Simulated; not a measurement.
# Fe(100) with 4 thermally displaced layers, 2x2: scattering by thermal displacements, part 3 of 3

How much do lattice vibrations at 80 K scatter the electrons of Fe? Layers with random displacements are laid between perfect leads, and the resistance is followed against their length. The measured value for the pure metal at this temperature is 0.693 µΩ cm (CRC Handbook of Chemistry and Physics, 84th ed., 2003, Electrical Resistivity of Pure Metals).

unnamed code; plane-wave DFT, PBE, PAW files, collinear spin; ballistic transport by layer matching (Landauer), zero bias; PAW set soft_1.

So far. Step 3 (With 8 displaced layers): Nearest the Fermi level spin up passes 7.21 of 7.97 channels of the lower lead and spin down 3.23 of 3.59.

**4. With 12 displaced layers**

System of this step: Fe(100) with 12 thermally displaced layers, 2x2. The cell holds 88 atoms: 88 Fe. Cell: a = 5.733 Å, b = 5.733 Å, c = 31.531 Å, α = 90.0°, β = 90.0°, γ = 90.0°. It derives from Fe. Regions: lead, 40 atoms (40 Fe); scattering region, 48 atoms (48 Fe). The structure is stacked along c, and the current runs across the ab planes.

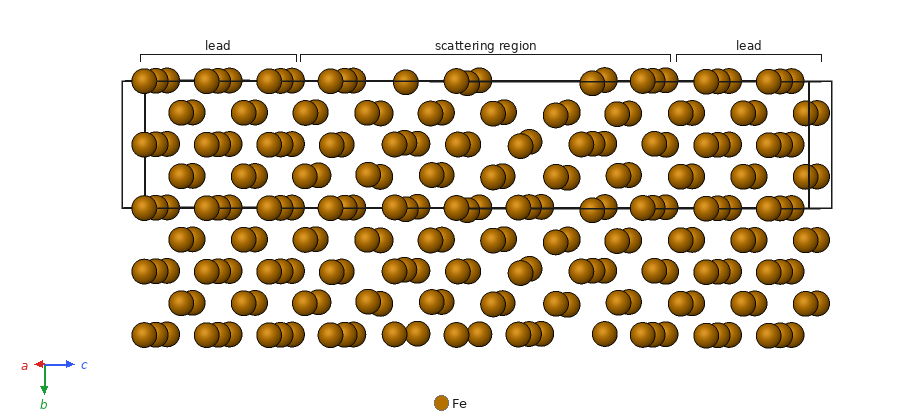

The cell of this step (iron orange). 1×2×1 cells are drawn. Some periodic images of atoms are drawn too.

Input file input.yaml:

```yaml
crystal:
  lattice:
    - [5.733, 0.0, 0.0]
    - [0.0, 5.733, 0.0]
    - [0.0, 0.0, 31.5315]
  atoms:
    - { symbol: Fe, position: [0.0, 0.0, 0.0227272727], spin: 3.0 }
    - { symbol: Fe, position: [0.0, 0.5, 0.0227272727], spin: 3.0 }
    - { symbol: Fe, position: [0.5, 0.0, 0.0227272727], spin: 3.0 }
    - { symbol: Fe, position: [0.5, 0.5, 0.0227272727], spin: 3.0 }
    - { symbol: Fe, position: [0.25, 0.25, 0.0681818182], spin: 3.0 }
    - { symbol: Fe, position: [0.25, 0.75, 0.0681818182], spin: 3.0 }
    - { symbol: Fe, position: [0.75, 0.25, 0.0681818182], spin: 3.0 }
    - { symbol: Fe, position: [0.75, 0.75, 0.0681818182], spin: 3.0 }
    - { symbol: Fe, position: [0.0, 0.0, 0.1136363636], spin: 3.0 }
    - { symbol: Fe, position: [0.0, 0.5, 0.1136363636], spin: 3.0 }
    - { symbol: Fe, position: [0.5, 0.0, 0.1136363636], spin: 3.0 }
    - { symbol: Fe, position: [0.5, 0.5, 0.1136363636], spin: 3.0 }
    - { symbol: Fe, position: [0.25, 0.25, 0.1590909091], spin: 3.0 }
    - { symbol: Fe, position: [0.25, 0.75, 0.1590909091], spin: 3.0 }
    - { symbol: Fe, position: [0.75, 0.25, 0.1590909091], spin: 3.0 }
    - { symbol: Fe, position: [0.75, 0.75, 0.1590909091], spin: 3.0 }
    - { symbol: Fe, position: [0.0, 0.0, 0.2045454545], spin: 3.0 }
    - { symbol: Fe, position: [0.0, 0.5, 0.2045454545], spin: 3.0 }
    - { symbol: Fe, position: [0.5, 0.0, 0.2045454545], spin: 3.0 }
    - { symbol: Fe, position: [0.5, 0.5, 0.2045454545], spin: 3.0 }
    - { symbol: Fe, position: [0.2522612642, 0.2474591055, 0.2475522807], spin: 3.0 }
    - { symbol: Fe, position: [0.249228948, 0.7443100527, 0.251390349], spin: 3.0 }
    - { symbol: Fe, position: [0.7479557035, 0.2505909563, 0.2489064166], spin: 3.0 }
    - { symbol: Fe, position: [0.7463850942, 0.7499183527, 0.2480880764], spin: 3.0 }
    - { symbol: Fe, position: [0.0021286732, 0.999249071, 0.2939283279], spin: 3.0 }
    - { symbol: Fe, position: [0.9830219263, 0.5036321064, 0.2950715056], spin: 3.0 }
    - { symbol: Fe, position: [0.4962478531, 0.9983281646, 0.2977926505], spin: 3.0 }
    - { symbol: Fe, position: [0.4996474385, 0.5006132133, 0.2935404366], spin: 3.0 }
    - { symbol: Fe, position: [0.2616621886, 0.2564952736, 0.3422824126], spin: 3.0 }
    - { symbol: Fe, position: [0.2503374948, 0.7564893751, 0.3413865609], spin: 3.0 }
    - { symbol: Fe, position: [0.7543410169, 0.2489225636, 0.3390119533], spin: 3.0 }
    - { symbol: Fe, position: [0.7572836817, 0.7363016274, 0.3406002527], spin: 3.0 }
    - { symbol: Fe, position: [0.9985521015, 0.9926171655, 0.3871528273], spin: 3.0 }
    - { symbol: Fe, position: [0.9985817839, 0.49690723, 0.3870327587], spin: 3.0 }
    - { symbol: Fe, position: [0.4966261016, 0.0098331587, 0.3868160172], spin: 3.0 }
    - { symbol: Fe, position: [0.4966420023, 0.4862357511, 0.3846803416], spin: 3.0 }
    - { symbol: Fe, position: [0.2576941207, 0.2496417531, 0.431453753], spin: 3.0 }
    - { symbol: Fe, position: [0.2616332519, 0.7409196001, 0.4310643433], spin: 3.0 }
    - { symbol: Fe, position: [0.7466543581, 0.254150922, 0.4309641022], spin: 3.0 }
    - { symbol: Fe, position: [0.7456573636, 0.7386364893, 0.4327569752], spin: 3.0 }
    - { symbol: Fe, position: [0.005706991, 0.9966275337, 0.4774829728], spin: 3.0 }
    - { symbol: Fe, position: [0.9908488281, 0.4966598412, 0.4790463781], spin: 3.0 }
    - { symbol: Fe, position: [0.5009608935, 0.0163560103, 0.47625948], spin: 3.0 }
    - { symbol: Fe, position: [0.5041080713, 0.4986159341, 0.4780010285], spin: 3.0 }
    - { symbol: Fe, position: [0.2499489478, 0.2460270485, 0.5216105064], spin: 3.0 }
    - { symbol: Fe, position: [0.2717057311, 0.7494524426, 0.5201314968], spin: 3.0 }
    - { symbol: Fe, position: [0.7454082904, 0.2548001212, 0.5220836791], spin: 3.0 }
    - { symbol: Fe, position: [0.7596311564, 0.7570963883, 0.5225311877], spin: 3.0 }
    - { symbol: Fe, position: [0.9966569897, 0.9928866017, 0.5672808454], spin: 3.0 }
    - { symbol: Fe, position: [0.9895710162, 0.5085264151, 0.5702293133], spin: 3.0 }
    - { symbol: Fe, position: [0.4911072836, 0.9916343817, 0.5659054508], spin: 3.0 }
    - { symbol: Fe, position: [0.4931764807, 0.4780089682, 0.5667115162], spin: 3.0 }
    - { symbol: Fe, position: [0.2591813958, 0.2475528424, 0.6147363549], spin: 3.0 }
    - { symbol: Fe, position: [0.2465383875, 0.7624644857, 0.6138927901], spin: 3.0 }
    - { symbol: Fe, position: [0.7472956492, 0.2680696561, 0.6132187147], spin: 3.0 }
    - { symbol: Fe, position: [0.7413544592, 0.7514294037, 0.6135863765], spin: 3.0 }
    - { symbol: Fe, position: [0.0075489487, 0.9934753756, 0.6601267129], spin: 3.0 }
    - { symbol: Fe, position: [0.006036956, 0.4952731679, 0.6593010311], spin: 3.0 }
    - { symbol: Fe, position: [0.4941187663, 0.0166069371, 0.658184565], spin: 3.0 }
    - { symbol: Fe, position: [0.4967925003, 0.4924544957, 0.6586453937], spin: 3.0 }
    - { symbol: Fe, position: [0.2499584012, 0.2554354941, 0.7037596572], spin: 3.0 }
    - { symbol: Fe, position: [0.24868483, 0.739972091, 0.703480451], spin: 3.0 }
    - { symbol: Fe, position: [0.7695094916, 0.2573713875, 0.7035396325], spin: 3.0 }
    - { symbol: Fe, position: [0.7405320166, 0.7430934492, 0.7045175348], spin: 3.0 }
    - { symbol: Fe, position: [0.0002458523, 0.9947303661, 0.7483439658], spin: 3.0 }
    - { symbol: Fe, position: [0.0100696006, 0.5031976665, 0.749517869], spin: 3.0 }
    - { symbol: Fe, position: [0.4984378488, 0.9962512368, 0.7462208237], spin: 3.0 }
    - { symbol: Fe, position: [0.5008188175, 0.4924211772, 0.7487093794], spin: 3.0 }
    - { symbol: Fe, position: [0.25, 0.25, 0.7954545455], spin: 3.0 }
    - { symbol: Fe, position: [0.25, 0.75, 0.7954545455], spin: 3.0 }
    - { symbol: Fe, position: [0.75, 0.25, 0.7954545455], spin: 3.0 }
    - { symbol: Fe, position: [0.75, 0.75, 0.7954545455], spin: 3.0 }
    - { symbol: Fe, position: [0.0, 0.0, 0.8409090909], spin: 3.0 }
    - { symbol: Fe, position: [0.0, 0.5, 0.8409090909], spin: 3.0 }
    - { symbol: Fe, position: [0.5, 0.0, 0.8409090909], spin: 3.0 }
    - { symbol: Fe, position: [0.5, 0.5, 0.8409090909], spin: 3.0 }
    - { symbol: Fe, position: [0.25, 0.25, 0.8863636364], spin: 3.0 }
    - { symbol: Fe, position: [0.25, 0.75, 0.8863636364], spin: 3.0 }
    - { symbol: Fe, position: [0.75, 0.25, 0.8863636364], spin: 3.0 }
    - { symbol: Fe, position: [0.75, 0.75, 0.8863636364], spin: 3.0 }
    - { symbol: Fe, position: [0.0, 0.0, 0.9318181818], spin: 3.0 }
    - { symbol: Fe, position: [0.0, 0.5, 0.9318181818], spin: 3.0 }
    - { symbol: Fe, position: [0.5, 0.0, 0.9318181818], spin: 3.0 }
    - { symbol: Fe, position: [0.5, 0.5, 0.9318181818], spin: 3.0 }
    - { symbol: Fe, position: [0.25, 0.25, 0.9772727273], spin: 3.0 }
    - { symbol: Fe, position: [0.25, 0.75, 0.9772727273], spin: 3.0 }
    - { symbol: Fe, position: [0.75, 0.25, 0.9772727273], spin: 3.0 }
    - { symbol: Fe, position: [0.75, 0.75, 0.9772727273], spin: 3.0 }
magnetization:
  spin_polarized: true
kpoints:
  mp_grid: { grid: [4, 4, 1] }
hamiltonian:
  xc: pbe
  pseudopotentials: { kind: paw, paw: { folder: soft_1 } }
scf:
  occupations: { method: fermi_dirac, width: 0.1 }
output:
  transmission: { leads: [[0, 4]], kmesh: [8, 8], e_range: [-0.05, 0.05], de: 0.05 }
  write_potential: true
  write_density: true
  volumetric_format: npy
```

Launch:

```
$ dft run input.yaml --threads 4 --pin off --max-ram 15360MiB --backend cpu --events-out ev --progress --plain --runs-dir out
```

Numbers of over 12 decimals in the logs are rounded to 6 here.

The program printed:

```text
[...]
Crystal: 88 atoms, lattice volume = 1036.355 Å³
Basis set: ecut = 420 eV, 20349 PW (Γ)
Bands: 1004, of which v1, the nominal top of the filled ones, is band 704 counted from 1 (703 counted from 0)
Symmetry: 1 space group operations
[...]
k-points: 10 of 16 (time reversal used)
[...]
Starting moments: Σ|m| = 264 μB on 88 of 88 sites
[...]
iter 1 solved again at ethr=1.67e-3 eV; its pass at ethr=3.10e-3 eV (dr2=2.34e1 eV) is discarded
[...]
SCF iter   2: F=—  HF=-394271.294951 eV  |F-HF|=—  |Δ(HF+E_count)|=    6.76e0  Δρ=4.14e-2 (↑4.14e-2 ↓3.04e-2)  dr2=9.21e0  dr2_m=1.02e1  M=212.241 μB ∫|m|=215.861 μB  β_m=0.30  ethr=1.67e-3  ⟨swp⟩=2.6  Hψ=24977  notcnv=0  defer=2624
spin-set hold released at iteration 2 (site moments show no strong build): the magnetisation degrees of freedom join the quasi-Newton model from the next iteration; the mixer history was kept
SCF iter   3: F=—  HF=-394275.899189 eV  |F-HF|=—  |Δ(HF+E_count)|=    4.60e0  Δρ=2.94e-2 (↑2.94e-2 ↓2.81e-2)  dr2=1.23e1  dr2_m=6.03e0  M=209.365 μB ∫|m|=214.660 μB  β_m=0.08  ethr=6.54e-4  ⟨swp⟩=2.2  Hψ=25105  notcnv=0  defer=3064
[...]
SCF iter  32: F=-394282.185899 eV  HF=-394282.185899 eV  |F-HF|=7.23e-8  |Δ(HF+E_count)|=   7.39e-9  Δρ=1.63e-6 (↑8.38e-7 ↓1.63e-6)  dr2=7.61e-8  dr2_m=3.46e-9  M=194.350 μB ∫|m|=205.847 μB  ethr=7.10e-12  ⟨swp⟩=42.0  Hψ=69696  notcnv=0
SCF 1 converged in 32 iterations: F = -394282.185899 eV  dr2 = 7.61e-8
[...]
transmission: 272 of 2720 steps passed
transmission: 544 of 2720 steps passed
[...]
transmission: 2720 of 2720 steps passed
[...]
SCF converged after 32 iterations
Magnetization: 194.3496 μB (801.1748 up, 606.8252 down)
Absolute magnetization: 205.8618 μB (∫|ρ↑−ρ↓|, with the PAW one-centre terms)
[...]
Per-site moments (μB) at R_I (Å): [(2.269483, 1.024016), (2.267432, 1.024016), (2.266900, 1.024016), (2.269362, 1.024016), (2.271798, 1.024016), (2.269450, 1.024016), (2.271565, 1.024016), (2.270915, 1.024016), (2.274459, 1.024016), (2.272818, 1.024016), (2.268195, 1.024016), (2.271261, 1.024016), (2.279223, 1.024016), (2.274216, 1.024016), (2.276393, 1.024016), (2.273947, 1.024016), (2.246691, 1.005614), (2.227010,  [...]
Free energy (F): -394282.185899 eV
[...]
Internal energy: -394279.397817 eV  (E = F + TS)
E sigma→0 (E₀):  -394280.791858 eV
Entropy (-TS):   -2.788083 eV (-31.683 meV/atom)
Fermi energy:    17.627748 eV
[...]
--- Band table (eV; the first three rows and the last of 20) ---
  k-point 0 ↑: bands = [... 700 lower, 16.7047, 16.7098, 16.7101, 16.7135, 16.7152, 16.7201, 16.7235, 16.7244, ... 296 higher]
  k-point 1 ↑: bands = [... 700 lower, 16.6605, 16.6712, 16.6765, 16.6867, 16.6905, 16.7044, 16.7078, 16.7127, ... 296 higher]
  k-point 2 ↑: bands = [... 700 lower, 16.6406, 16.6417, 16.6448, 16.6490, 16.6526, 16.6578, 16.6664, 16.6680, ... 296 higher]
  k-point 9 ↓: bands = [... 700 lower, 19.1885, 19.1973, 19.2037, 19.2098, 19.2176, 19.2193, 19.2294, 19.2322, ... 296 higher]
--- Transmission ---
  basis      : 293 plane waves across, 40 finite elements along
  points     : 34, standing for a mesh of 8 x 8
[...]
channels       : 7.968750e0 up, 3.593750e0 down
[...]
junction   : crystal 0 to crystal 0, 0.00 to 28.67 Å
    transmission   : 6.497445e0 up, 3.035456e0 down
[...]
```

The job ended after 90 min (4 threads of Intel Xeon Platinum 8259CL at 2.50GHz (Skylake/Cascade Lake), shared host; peak memory 11 GiB; 5.6 h of CPU time).

This step gave:

```yaml
free_energy: -394282.1859 eV
energy_at_zero_smearing: -394280.7919 eV
fermi_energy: 17.63 eV
magnetization: 194.3 μB
absolute_magnetization: 205.9 μB
transmission_spin_up: 6.497
transmission_spin_down: 3.035
step_of_the_lead_s_potential: 44.8 meV
```

Per spin. Transmission, zone mean against energy, zero at the Fermi level:

| energy (eV) | T up | T down |
| --- | --- | --- |
| -0.0500 | 6.35 | 3.15 |
| 0.0000 | 6.50 | 3.04 |
| 0.0500 | 6.30 | 2.95 |

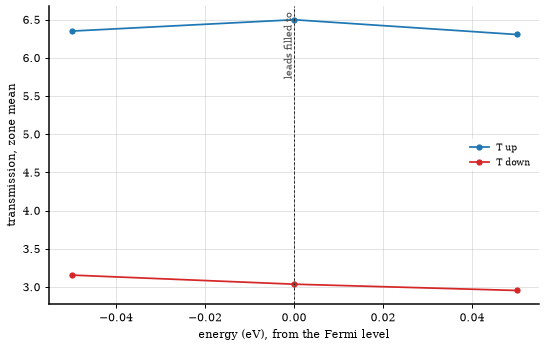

Transmission, zone mean, plotted against energy.

Nearest the Fermi level spin up passes 6.50 of 7.97 channels of the lower lead and spin down 3.04 of 3.59.

**5. Resistance against length**

This step: plane-wave DFT, PBE, PAW files, collinear spin; ballistic transport by layer matching (Landauer), zero bias; resistivity from the slope of the area resistance; PAW set soft_1.

Numbers from this step:

| Item | Value |
| --- | --- |
| resistivity | 9.821 µΩ cm |
| intercept | -0.01617 fΩ m² |
| scatter about the fit | 0.008960 fΩ m² |

Resistance, by row:

| run | length (Å) | T | channels N | RA (fΩ m²) | RA, spin up | RA, spin down |
| --- | --- | --- | --- | --- | --- | --- |
| n4 | 5.733 | 10.76 | 11.44 | 0.04647 | 0.07307 | 0.1276 |
| n8 | 11.47 | 10.28 | 11.44 | 0.08376 | 0.1199 | 0.2781 |
| n12 | 17.2 | 9.431 | 11.48 | 0.1591 | 0.2503 | 0.4364 |

Area resistance against length of the displaced region:

| length of the displaced region (Å) | area resistance (fΩ m²) |
| --- | --- |
| 5.73 | 0.0465 |
| 11.47 | 0.0838 |
| 17.20 | 0.159 |

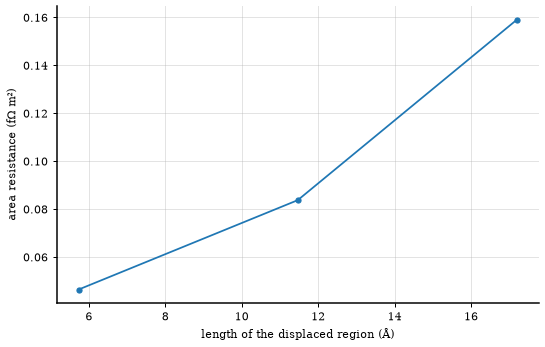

Area resistance against length of the displaced region.

The area resistance goes from 0.046 to 0.16 fΩ m² between 5.7 and 17.2 Å, a slope of 9.8 µΩ cm.

By hand from the end points: (0.1591 − 0.04647) fΩ m² / (17.20 − 5.73) Å = 9.8 µΩ cm, since 1 fΩ m² per Å is 1000 µΩ cm.

**6. What came out**

```yaml
resistivity_from_the_slope: 9.82 µΩ cm
area_resistance_over_5p73_a: 0.0465 fΩ m²
area_resistance_over_11p5_a: 0.0838 fΩ m²
area_resistance_over_17p2_a: 0.159 fΩ m²
```

In words: The slope gives 9.8 µΩ cm. The points scatter by 0.0090 fΩ m² about the line, with one random draw a length in a 2x2 cell, so the slope is a rough value. The mean square of the displacements drawn is 0.78, 0.99 and 1.2 of the nominal one at the three lengths; with each resistance scaled back by that, the slope is 6.6 µΩ cm, the value used below. Read with a model of isotropic scattering on a spherical Fermi surface and the lead's 1.3×10¹⁵ S/m², this slope means a mean free path near 98 Å; over these lengths the model's slope is 1.16 times its bulk resistivity, which would be 5.7 µΩ cm. This far under the Debye temperature the model doesn't describe a real metal: frozen displacements count zero-point motion as scattering and turn electrons through all angles, while in the metal the short-wave phonons freeze out. Spin disorder, a large part of this metal's resistivity when warm, is absent. The measured value is 0.693 µΩ cm (CRC Handbook of Chemistry and Physics, 84th ed., 2003, Electrical Resistivity of Pure Metals); the scaled slope is 9.5 times that and the corrected value 8.2: clearly high. One magnetic start was tried, and the two spins conduct in parallel without mixing. A lead's potential steps by up to 45 meV from period to period, which the log calls too much, so longer leads could move the result.

[Logs are printed without paths, hosts, clocks, repeated set-up lines and the standing remarks that a program may print on its own settings, such as how far it seeks lower states.]

[Hosts, paths, dates, database ids (printed as entryN), source tags and the programs' standing remarks are cut or masked in the printed files.]
